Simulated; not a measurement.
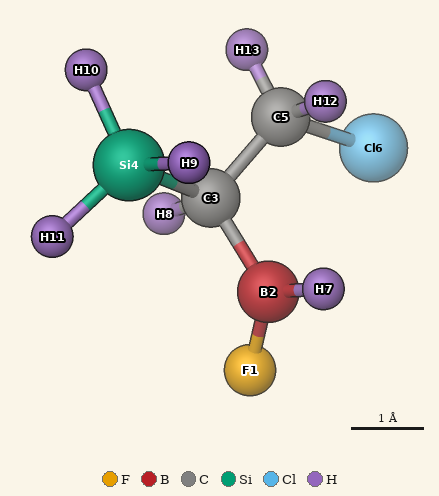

The starting structure (ball-and-stick view, seen at a tilt; atoms are numbered from 1 in the order of the input).

# Run report: C$_{2}$H$_{7}$BClFSi, molecular dynamics (part 1 of 2)

C$_{2}$H$_{7}$BClFSi, SMILES FBC([SiH3])CCl, computed with RKS PBE/STO-3G.

It belongs to a series of runs on one base structure; here: dynamics from the last frame of an earlier run. Figures and captions count atoms from 1; the log counts them from 0 in places.

### The program's output
```
Engine: dft, x86_64-unknown-linux-gnu
Functional definition: PBE
  parameter kappa = 0.804
  parameter beta = 0.06672455060314922
  exchange = pbe_x(kappa = kappa, mu = beta*pi^2/3)
  correlation = pbe_c(beta = beta)
these checks for a lower state are left out or cut short: stability, starts, cluster_reference, orbital_swaps, neighbouring_geometries, increment
637 factors; integrals over basis functions are off by at most 2.7e-5 eV
mean field evaluation 1: about -25663.7204 eV, gradient 2.4e1 eV
mean field evaluation 2: about -25662.4238 eV, gradient 3.1e1 eV
mean field evaluation 4: about -25665.6525 eV, gradient 1.1e0 eV
mean field evaluation 8: about -25665.5404 eV, gradient 3.3e-2 eV
mean field evaluation 16: about -25665.5405 eV, gradient 2.4e-6 eV
mean field -25665.54045044 eV, -943.1912148255 hartree, gradient 2.4e-6 eV, S^2 0.000000; 0 other end points of the search recorded, 0 dependent functions left out
the calculation of the forces begins
reference -25665.54047420 eV, -943.1912156986 hartree; 32, 32 occupied and 13, 13 virtual orbitals, 637 factors
md step     0: t =     0.00 fs  T =   100.0 K  F+E_penalty+E_count = -25665.54045044 eV  E_kin = 0.142186 eV  conserved = -25665.39826444 eV  (14 SCF iters)
these checks for a lower state are left out or cut short: stability, starts, cluster_reference, orbital_swaps, neighbouring_geometries, increment
637 factors; integrals over basis functions are off by at most 2.7e-5 eV
mean field -25665.54884176 eV, -943.1915232008 hartree, gradient 2.3e-6 eV, S^2 0.000000; 0 other end points of the search recorded, 0 dependent functions left out
the calculation of the forces begins
reference -25665.54886552 eV, -943.1915240740 hartree; 32, 32 occupied and 13, 13 virtual orbitals, 637 factors
md step     1: t =     0.50 fs  T =   105.9 K  F+E_penalty+E_count = -25665.54884176 eV  E_kin = 0.150505 eV  conserved = -25665.39833648 eV  (13 SCF iters)
[... from here on the SCF iterations and repeated set-up lines of each step are left out, up to the last step ...]
md step     2: t =     1.00 fs  T =   110.7 K  F+E_penalty+E_count = -25665.55581193 eV  E_kin = 0.157428 eV  conserved = -25665.39838425 eV  (13 SCF iters)
md step     3: t =     1.50 fs  T =   114.1 K  F+E_penalty+E_count = -25665.56059745 eV  E_kin = 0.162195 eV  conserved = -25665.39840206 eV  (13 SCF iters)
md step     4: t =     2.00 fs  T =   115.7 K  F+E_penalty+E_count = -25665.56291309 eV  E_kin = 0.164524 eV  conserved = -25665.39838867 eV  (13 SCF iters)
md step     5: t =     2.50 fs  T =   115.8 K  F+E_penalty+E_count = -25665.56297130 eV  E_kin = 0.164624 eV  conserved = -25665.39834752 eV  (13 SCF iters)
md step     6: t =     3.00 fs  T =   114.7 K  F+E_penalty+E_count = -25665.56142697 eV  E_kin = 0.163141 eV  conserved = -25665.39828599 eV  (13 SCF iters)
md step     7: t =     3.50 fs  T =   113.3 K  F+E_penalty+E_count = -25665.55925873 eV  E_kin = 0.161044 eV  conserved = -25665.39821436 eV  (13 SCF iters)
md step     8: t =     4.00 fs  T =   112.1 K  F+E_penalty+E_count = -25665.55760394 eV  E_kin = 0.159459 eV  conserved = -25665.39814458 eV  (13 SCF iters)
md step     9: t =     4.50 fs  T =   112.2 K  F+E_penalty+E_count = -25665.55756843 eV  E_kin = 0.159479 eV  conserved = -25665.39808929 eV  (13 SCF iters)
md step    10: t =     5.00 fs  T =   113.9 K  F+E_penalty+E_count = -25665.56003291 eV  E_kin = 0.161975 eV  conserved = -25665.39805769 eV  (13 SCF iters)
md step    11: t =     5.50 fs  T =   117.8 K  F+E_penalty+E_count = -25665.56549234 eV  E_kin = 0.167435 eV  conserved = -25665.39805740 eV  (13 SCF iters)
md step    12: t =     6.00 fs  T =   123.7 K  F+E_penalty+E_count = -25665.57394370 eV  E_kin = 0.175853 eV  conserved = -25665.39809070 eV  (12 SCF iters)
md step    13: t =     6.50 fs  T =   131.3 K  F+E_penalty+E_count = -25665.58485243 eV  E_kin = 0.186698 eV  conserved = -25665.39815432 eV  (12 SCF iters)
md step    14: t =     7.00 fs  T =   139.9 K  F+E_penalty+E_count = -25665.59720589 eV  E_kin = 0.198966 eV  conserved = -25665.39823961 eV  (13 SCF iters)
md step    15: t =     7.50 fs  T =   148.6 K  F+E_penalty+E_count = -25665.60965087 eV  E_kin = 0.211317 eV  conserved = -25665.39833370 eV  (13 SCF iters)
md step    16: t =     8.00 fs  T =   156.3 K  F+E_penalty+E_count = -25665.62069695 eV  E_kin = 0.222275 eV  conserved = -25665.39842160 eV  (13 SCF iters)
md step    17: t =     8.50 fs  T =   162.1 K  F+E_penalty+E_count = -25665.62895279 eV  E_kin = 0.230464 eV  conserved = -25665.39848870 eV  (13 SCF iters)
md step    18: t =     9.00 fs  T =   165.2 K  F+E_penalty+E_count = -25665.63335484 eV  E_kin = 0.234831 eV  conserved = -25665.39852360 eV  (13 SCF iters)
md step    19: t =     9.50 fs  T =   165.2 K  F+E_penalty+E_count = -25665.63334550 eV  E_kin = 0.234826 eV  conserved = -25665.39851987 eV  (13 SCF iters)
md step    20: t =    10.00 fs  T =   162.1 K  F+E_penalty+E_count = -25665.62896823 eV  E_kin = 0.230489 eV  conserved = -25665.39847896 eV  (13 SCF iters)
md step    21: t =    10.50 fs  T =   156.4 K  F+E_penalty+E_count = -25665.62085285 eV  E_kin = 0.222445 eV  conserved = -25665.39840803 eV  (13 SCF iters)
md step    22: t =    11.00 fs  T =   148.9 K  F+E_penalty+E_count = -25665.61009888 eV  E_kin = 0.211779 eV  conserved = -25665.39832032 eV  (13 SCF iters)
md step    23: t =    11.50 fs  T =   140.5 K  F+E_penalty+E_count = -25665.59807220 eV  E_kin = 0.199841 eV  conserved = -25665.39823160 eV  (13 SCF iters)
md step    24: t =    12.00 fs  T =   132.2 K  F+E_penalty+E_count = -25665.58616010 eV  E_kin = 0.188004 eV  conserved = -25665.39815640 eV  (13 SCF iters)
md step    25: t =    12.50 fs  T =   124.8 K  F+E_penalty+E_count = -25665.57553851 eV  E_kin = 0.177433 eV  conserved = -25665.39810597 eV  (13 SCF iters)
md step    26: t =    13.00 fs  T =   118.8 K  F+E_penalty+E_count = -25665.56699828 eV  E_kin = 0.168913 eV  conserved = -25665.39808540 eV  (12 SCF iters)
md step    27: t =    13.50 fs  T =   114.5 K  F+E_penalty+E_count = -25665.56086626 eV  E_kin = 0.162774 eV  conserved = -25665.39809246 eV  (13 SCF iters)
md step    28: t =    14.00 fs  T =   111.8 K  F+E_penalty+E_count = -25665.55703179 eV  E_kin = 0.158911 eV  conserved = -25665.39812062 eV  (13 SCF iters)
md step    29: t =    14.50 fs  T =   110.3 K  F+E_penalty+E_count = -25665.55505385 eV  E_kin = 0.156894 eV  conserved = -25665.39815956 eV  (13 SCF iters)
md step    30: t =    15.00 fs  T =   109.8 K  F+E_penalty+E_count = -25665.55431806 eV  E_kin = 0.156119 eV  conserved = -25665.39819893 eV  (13 SCF iters)
md step    31: t =    15.50 fs  T =   109.7 K  F+E_penalty+E_count = -25665.55419631 eV  E_kin = 0.155966 eV  conserved = -25665.39823074 eV  (13 SCF iters)
md step    32: t =    16.00 fs  T =   109.7 K  F+E_penalty+E_count = -25665.55417344 eV  E_kin = 0.155923 eV  conserved = -25665.39825052 eV  (13 SCF iters)
md step    33: t =    16.50 fs  T =   109.5 K  F+E_penalty+E_count = -25665.55392072 eV  E_kin = 0.155663 eV  conserved = -25665.39825753 eV  (13 SCF iters)
md step    34: t =    17.00 fs  T =   109.1 K  F+E_penalty+E_count = -25665.55331177 eV  E_kin = 0.155058 eV  conserved = -25665.39825384 eV  (13 SCF iters)
md step    35: t =    17.50 fs  T =   108.4 K  F+E_penalty+E_count = -25665.55239201 eV  E_kin = 0.154148 eV  conserved = -25665.39824353 eV  (13 SCF iters)
md step    36: t =    18.00 fs  T =   107.7 K  F+E_penalty+E_count = -25665.55131821 eV  E_kin = 0.153087 eV  conserved = -25665.39823100 eV  (13 SCF iters)
md step    37: t =    18.50 fs  T =   107.0 K  F+E_penalty+E_count = -25665.55028953 eV  E_kin = 0.152069 eV  conserved = -25665.39822024 eV  (13 SCF iters)
md step    38: t =    19.00 fs  T =   106.4 K  F+E_penalty+E_count = -25665.54948570 eV  E_kin = 0.151272 eV  conserved = -25665.39821380 eV  (13 SCF iters)
md step    39: t =    19.50 fs  T =   106.1 K  F+E_penalty+E_count = -25665.54902499 eV  E_kin = 0.150812 eV  conserved = -25665.39821254 eV  (13 SCF iters)
md step    40: t =    20.00 fs  T =   106.0 K  F+E_penalty+E_count = -25665.54894651 eV  E_kin = 0.150730 eV  conserved = -25665.39821623 eV  (13 SCF iters)
md step    41: t =    20.50 fs  T =   106.2 K  F+E_penalty+E_count = -25665.54921377 eV  E_kin = 0.150990 eV  conserved = -25665.39822335 eV  (13 SCF iters)
md step    42: t =    21.00 fs  T =   106.6 K  F+E_penalty+E_count = -25665.54973490 eV  E_kin = 0.151503 eV  conserved = -25665.39823221 eV  (13 SCF iters)
md step    43: t =    21.50 fs  T =   107.0 K  F+E_penalty+E_count = -25665.55038844 eV  E_kin = 0.152147 eV  conserved = -25665.39824126 eV  (13 SCF iters)
md step    44: t =    22.00 fs  T =   107.5 K  F+E_penalty+E_count = -25665.55104723 eV  E_kin = 0.152798 eV  conserved = -25665.39824954 eV  (13 SCF iters)
md step    45: t =    22.50 fs  T =   107.8 K  F+E_penalty+E_count = -25665.55159459 eV  E_kin = 0.153338 eV  conserved = -25665.39825679 eV  (13 SCF iters)
md step    46: t =    23.00 fs  T =   108.1 K  F+E_penalty+E_count = -25665.55193176 eV  E_kin = 0.153669 eV  conserved = -25665.39826265 eV  (13 SCF iters)
md step    47: t =    23.50 fs  T =   108.1 K  F+E_penalty+E_count = -25665.55198257 eV  E_kin = 0.153716 eV  conserved = -25665.39826696 eV  (13 SCF iters)
md step    48: t =    24.00 fs  T =   107.9 K  F+E_penalty+E_count = -25665.55169930 eV  E_kin = 0.153430 eV  conserved = -25665.39826890 eV  (13 SCF iters)
md step    49: t =    24.50 fs  T =   107.5 K  F+E_penalty+E_count = -25665.55107649 eV  E_kin = 0.152810 eV  conserved = -25665.39826682 eV  (13 SCF iters)
md step    50: t =    25.00 fs  T =   106.8 K  F+E_penalty+E_count = -25665.55017341 eV  E_kin = 0.151914 eV  conserved = -25665.39825945 eV  (13 SCF iters)
md step    51: t =    25.50 fs  T =   106.1 K  F+E_penalty+E_count = -25665.54913502 eV  E_kin = 0.150890 eV  conserved = -25665.39824529 eV  (13 SCF iters)
md step    52: t =    26.00 fs  T =   105.5 K  F+E_penalty+E_count = -25665.54820390 eV  E_kin = 0.149979 eV  conserved = -25665.39822536 eV  (12 SCF iters)
md step    53: t =    26.50 fs  T =   105.1 K  F+E_penalty+E_count = -25665.54770333 eV  E_kin = 0.149500 eV  conserved = -25665.39820287 eV  (12 SCF iters)
md step    54: t =    27.00 fs  T =   105.4 K  F+E_penalty+E_count = -25665.54798686 eV  E_kin = 0.149804 eV  conserved = -25665.39818294 eV  (13 SCF iters)
md step    55: t =    27.50 fs  T =   106.3 K  F+E_penalty+E_count = -25665.54935858 eV  E_kin = 0.151187 eV  conserved = -25665.39817204 eV  (13 SCF iters)
md step    56: t =    28.00 fs  T =   108.2 K  F+E_penalty+E_count = -25665.55197981 eV  E_kin = 0.153805 eV  conserved = -25665.39817440 eV  (13 SCF iters)
md step    57: t =    28.50 fs  T =   110.8 K  F+E_penalty+E_count = -25665.55579731 eV  E_kin = 0.157605 eV  conserved = -25665.39819252 eV  (13 SCF iters)
md step    58: t =    29.00 fs  T =   114.1 K  F+E_penalty+E_count = -25665.56051296 eV  E_kin = 0.162289 eV  conserved = -25665.39822444 eV  (13 SCF iters)
md step    59: t =    29.50 fs  T =   117.7 K  F+E_penalty+E_count = -25665.56561669 eV  E_kin = 0.167353 eV  conserved = -25665.39826397 eV  (13 SCF iters)
md step    60: t =    30.00 fs  T =   121.1 K  F+E_penalty+E_count = -25665.57047822 eV  E_kin = 0.172175 eV  conserved = -25665.39830372 eV  (13 SCF iters)
md step    61: t =    30.50 fs  T =   123.9 K  F+E_penalty+E_count = -25665.57447002 eV  E_kin = 0.176134 eV  conserved = -25665.39833565 eV  (13 SCF iters)
md step    62: t =    31.00 fs  T =   125.7 K  F+E_penalty+E_count = -25665.57709171 eV  E_kin = 0.178738 eV  conserved = -25665.39835336 eV  (13 SCF iters)
md step    63: t =    31.50 fs  T =   126.4 K  F+E_penalty+E_count = -25665.57806254 eV  E_kin = 0.179708 eV  conserved = -25665.39835459 eV  (13 SCF iters)
md step    64: t =    32.00 fs  T =   125.9 K  F+E_penalty+E_count = -25665.57735762 eV  E_kin = 0.179017 eV  conserved = -25665.39834077 eV  (13 SCF iters)
md step    65: t =    32.50 fs  T =   124.4 K  F+E_penalty+E_count = -25665.57518716 eV  E_kin = 0.176871 eV  conserved = -25665.39831646 eV  (13 SCF iters)
md step    66: t =    33.00 fs  T =   122.1 K  F+E_penalty+E_count = -25665.57192842 eV  E_kin = 0.173641 eV  conserved = -25665.39828747 eV  (13 SCF iters)
md step    67: t =    33.50 fs  T =   119.4 K  F+E_penalty+E_count = -25665.56803363 eV  E_kin = 0.169774 eV  conserved = -25665.39825979 eV  (13 SCF iters)
md step    68: t =    34.00 fs  T =   116.5 K  F+E_penalty+E_count = -25665.56393591 eV  E_kin = 0.165698 eV  conserved = -25665.39823832 eV  (12 SCF iters)
md step    69: t =    34.50 fs  T =   113.8 K  F+E_penalty+E_count = -25665.55997293 eV  E_kin = 0.161747 eV  conserved = -25665.39822593 eV  (13 SCF iters)
md step    70: t =    35.00 fs  T =   111.2 K  F+E_penalty+E_count = -25665.55634019 eV  E_kin = 0.158117 eV  conserved = -25665.39822302 eV  (13 SCF iters)
md step    71: t =    35.50 fs  T =   108.9 K  F+E_penalty+E_count = -25665.55307910 eV  E_kin = 0.154850 eV  conserved = -25665.39822934 eV  (13 SCF iters)
md step    72: t =    36.00 fs  T =   106.8 K  F+E_penalty+E_count = -25665.55009079 eV  E_kin = 0.151849 eV  conserved = -25665.39824216 eV  (13 SCF iters)
md step    73: t =    36.50 fs  T =   104.7 K  F+E_penalty+E_count = -25665.54717618 eV  E_kin = 0.148918 eV  conserved = -25665.39825841 eV  (12 SCF iters)
md step    74: t =    37.00 fs  T =   102.6 K  F+E_penalty+E_count = -25665.54408679 eV  E_kin = 0.145813 eV  conserved = -25665.39827391 eV  (13 SCF iters)
md step    75: t =    37.50 fs  T =   100.1 K  F+E_penalty+E_count = -25665.54058398 eV  E_kin = 0.142299 eV  conserved = -25665.39828529 eV  (13 SCF iters)
md step    76: t =    38.00 fs  T =    97.2 K  F+E_penalty+E_count = -25665.53649534 eV  E_kin = 0.138205 eV  conserved = -25665.39828987 eV  (13 SCF iters)
md step    77: t =    38.50 fs  T =    93.9 K  F+E_penalty+E_count = -25665.53176396 eV  E_kin = 0.133479 eV  conserved = -25665.39828473 eV  (13 SCF iters)
md step    78: t =    39.00 fs  T =    90.2 K  F+E_penalty+E_count = -25665.52648948 eV  E_kin = 0.128221 eV  conserved = -25665.39826846 eV  (13 SCF iters)
md step    79: t =    39.50 fs  T =    86.3 K  F+E_penalty+E_count = -25665.52095127 eV  E_kin = 0.122710 eV  conserved = -25665.39824085 eV  (13 SCF iters)
md step    80: t =    40.00 fs  T =    82.6 K  F+E_penalty+E_count = -25665.51561115 eV  E_kin = 0.117408 eV  conserved = -25665.39820328 eV  (13 SCF iters)
md step    81: t =    40.50 fs  T =    79.4 K  F+E_penalty+E_count = -25665.51108899 eV  E_kin = 0.112930 eV  conserved = -25665.39815902 eV  (13 SCF iters)
md step    82: t =    41.00 fs  T =    77.4 K  F+E_penalty+E_count = -25665.50810743 eV  E_kin = 0.109994 eV  conserved = -25665.39811351 eV  (13 SCF iters)
md step    83: t =    41.50 fs  T =    76.9 K  F+E_penalty+E_count = -25665.50740473 eV  E_kin = 0.109331 eV  conserved = -25665.39807385 eV  (13 SCF iters)
md step    84: t =    42.00 fs  T =    78.5 K  F+E_penalty+E_count = -25665.50962330 eV  E_kin = 0.111576 eV  conserved = -25665.39804766 eV  (13 SCF iters)
md step    85: t =    42.50 fs  T =    82.4 K  F+E_penalty+E_count = -25665.51518922 eV  E_kin = 0.117148 eV  conserved = -25665.39804099 eV  (13 SCF iters)
md step    86: t =    43.00 fs  T =    88.7 K  F+E_penalty+E_count = -25665.52420946 eV  E_kin = 0.126151 eV  conserved = -25665.39805808 eV  (12 SCF iters)
md step    87: t =    43.50 fs  T =    97.3 K  F+E_penalty+E_count = -25665.53640890 eV  E_kin = 0.138309 eV  conserved = -25665.39809950 eV  (13 SCF iters)
md step    88: t =    44.00 fs  T =   107.6 K  F+E_penalty+E_count = -25665.55112847 eV  E_kin = 0.152968 eV  conserved = -25665.39816038 eV  (13 SCF iters)
md step    89: t =    44.50 fs  T =   119.0 K  F+E_penalty+E_count = -25665.56739504 eV  E_kin = 0.169162 eV  conserved = -25665.39823345 eV  (13 SCF iters)
md step    90: t =    45.00 fs  T =   130.6 K  F+E_penalty+E_count = -25665.58404216 eV  E_kin = 0.185734 eV  conserved = -25665.39830828 eV  (13 SCF iters)
md step    91: t =    45.50 fs  T =   141.7 K  F+E_penalty+E_count = -25665.59986461 eV  E_kin = 0.201488 eV  conserved = -25665.39837635 eV  (13 SCF iters)
md step    92: t =    46.00 fs  T =   151.4 K  F+E_penalty+E_count = -25665.61376274 eV  E_kin = 0.215333 eV  conserved = -25665.39843001 eV  (13 SCF iters)
md step    93: t =    46.50 fs  T =   159.2 K  F+E_penalty+E_count = -25665.62486004 eV  E_kin = 0.226395 eV  conserved = -25665.39846513 eV  (12 SCF iters)
md step    94: t =    47.00 fs  T =   164.6 K  F+E_penalty+E_count = -25665.63257234 eV  E_kin = 0.234092 eV  conserved = -25665.39848043 eV  (12 SCF iters)
md step    95: t =    47.50 fs  T =   167.5 K  F+E_penalty+E_count = -25665.63663162 eV  E_kin = 0.238155 eV  conserved = -25665.39847695 eV  (12 SCF iters)
md step    96: t =    48.00 fs  T =   167.8 K  F+E_penalty+E_count = -25665.63707256 eV  E_kin = 0.238615 eV  conserved = -25665.39845721 eV  (12 SCF iters)
md step    97: t =    48.50 fs  T =   165.8 K  F+E_penalty+E_count = -25665.63419436 eV  E_kin = 0.235770 eV  conserved = -25665.39842467 eV  (12 SCF iters)
md step    98: t =    49.00 fs  T =   161.8 K  F+E_penalty+E_count = -25665.62850752 eV  E_kin = 0.230125 eV  conserved = -25665.39838293 eV  (12 SCF iters)
md step    99: t =    49.50 fs  T =   156.4 K  F+E_penalty+E_count = -25665.62067320 eV  E_kin = 0.222337 eV  conserved = -25665.39833604 eV  (12 SCF iters)
md step   100: t =    50.00 fs  T =   149.9 K  F+E_penalty+E_count = -25665.61143730 eV  E_kin = 0.213149 eV  conserved = -25665.39828821 eV  (12 SCF iters)
md step   101: t =    50.50 fs  T =   143.0 K  F+E_penalty+E_count = -25665.60156235 eV  E_kin = 0.203319 eV  conserved = -25665.39824355 eV  (12 SCF iters)
md step   102: t =    51.00 fs  T =   136.1 K  F+E_penalty+E_count = -25665.59176036 eV  E_kin = 0.193554 eV  conserved = -25665.39820587 eV  (12 SCF iters)
md step   103: t =    51.50 fs  T =   129.7 K  F+E_penalty+E_count = -25665.58263092 eV  E_kin = 0.184453 eV  conserved = -25665.39817833 eV  (12 SCF iters)
md step   104: t =    52.00 fs  T =   124.1 K  F+E_penalty+E_count = -25665.57461045 eV  E_kin = 0.176447 eV  conserved = -25665.39816334 eV  (12 SCF iters)
md step   105: t =    52.50 fs  T =   119.4 K  F+E_penalty+E_count = -25665.56793712 eV  E_kin = 0.169776 eV  conserved = -25665.39816138 eV  (13 SCF iters)
md step   106: t =    53.00 fs  T =   115.7 K  F+E_penalty+E_count = -25665.56263950 eV  E_kin = 0.164468 eV  conserved = -25665.39817193 eV  (13 SCF iters)
md step   107: t =    53.50 fs  T =   112.8 K  F+E_penalty+E_count = -25665.55854830 eV  E_kin = 0.160356 eV  conserved = -25665.39819276 eV  (13 SCF iters)
md step   108: t =    54.00 fs  T =   110.5 K  F+E_penalty+E_count = -25665.55533472 eV  E_kin = 0.157115 eV  conserved = -25665.39821985 eV  (13 SCF iters)
md step   109: t =    54.50 fs  T =   108.5 K  F+E_penalty+E_count = -25665.55257394 eV  E_kin = 0.154326 eV  conserved = -25665.39824810 eV  (13 SCF iters)
md step   110: t =    55.00 fs  T =   106.6 K  F+E_penalty+E_count = -25665.54982739 eV  E_kin = 0.151556 eV  conserved = -25665.39827171 eV  (13 SCF iters)
md step   111: t =    55.50 fs  T =   104.4 K  F+E_penalty+E_count = -25665.54673602 eV  E_kin = 0.148451 eV  conserved = -25665.39828486 eV  (13 SCF iters)
md step   112: t =    56.00 fs  T =   101.9 K  F+E_penalty+E_count = -25665.54311086 eV  E_kin = 0.144828 eV  conserved = -25665.39828297 eV  (13 SCF iters)
md step   113: t =    56.50 fs  T =    99.0 K  F+E_penalty+E_count = -25665.53900325 eV  E_kin = 0.140739 eV  conserved = -25665.39826407 eV  (13 SCF iters)
md step   114: t =    57.00 fs  T =    96.0 K  F+E_penalty+E_count = -25665.53473437 eV  E_kin = 0.136505 eV  conserved = -25665.39822940 eV  (13 SCF iters)
md step   115: t =    57.50 fs  T =    93.3 K  F+E_penalty+E_count = -25665.53086974 eV  E_kin = 0.132685 eV  conserved = -25665.39818460 eV  (13 SCF iters)
md step   116: t =    58.00 fs  T =    91.4 K  F+E_penalty+E_count = -25665.52812985 eV  E_kin = 0.129991 eV  conserved = -25665.39813858 eV  (13 SCF iters)
md step   117: t =    58.50 fs  T =    90.8 K  F+E_penalty+E_count = -25665.52724925 eV  E_kin = 0.129147 eV  conserved = -25665.39810253 eV  (13 SCF iters)
md step   118: t =    59.00 fs  T =    91.9 K  F+E_penalty+E_count = -25665.52880766 eV  E_kin = 0.130722 eV  conserved = -25665.39808556 eV  (13 SCF iters)
md step   119: t =    59.50 fs  T =    94.9 K  F+E_penalty+E_count = -25665.53307996 eV  E_kin = 0.134986 eV  conserved = -25665.39809415 eV  (13 SCF iters)
md step   120: t =    60.00 fs  T =    99.7 K  F+E_penalty+E_count = -25665.53993891 eV  E_kin = 0.141810 eV  conserved = -25665.39812901 eV  (13 SCF iters)
md step   121: t =    60.50 fs  T =   106.0 K  F+E_penalty+E_count = -25665.54884378 eV  E_kin = 0.150659 eV  conserved = -25665.39818465 eV  (12 SCF iters)
md step   122: t =    61.00 fs  T =   113.0 K  F+E_penalty+E_count = -25665.55892051 eV  E_kin = 0.160668 eV  conserved = -25665.39825216 eV  (13 SCF iters)
md step   123: t =    61.50 fs  T =   120.1 K  F+E_penalty+E_count = -25665.56910813 eV  E_kin = 0.170789 eV  conserved = -25665.39831954 eV  (13 SCF iters)
md step   124: t =    62.00 fs  T =   126.6 K  F+E_penalty+E_count = -25665.57834048 eV  E_kin = 0.179965 eV  conserved = -25665.39837582 eV  (13 SCF iters)
md step   125: t =    62.50 fs  T =   131.7 K  F+E_penalty+E_count = -25665.58571543 eV  E_kin = 0.187302 eV  conserved = -25665.39841378 eV  (13 SCF iters)
```

The PBE/STO-3G dynamics run behind this (13 atoms in its input) took 9.2 min of wall time on one thread of Intel Xeon Platinum 8259CL (Skylake/Cascade Lake), with a peak memory of 0.12 GiB. Launch command: `dft run input.yaml --threads 1 --pin off --max-ram 2048MiB --backend cpu --events-out ev --progress --plain --runs-dir out`. The host was shared with other jobs. The program was a development build.
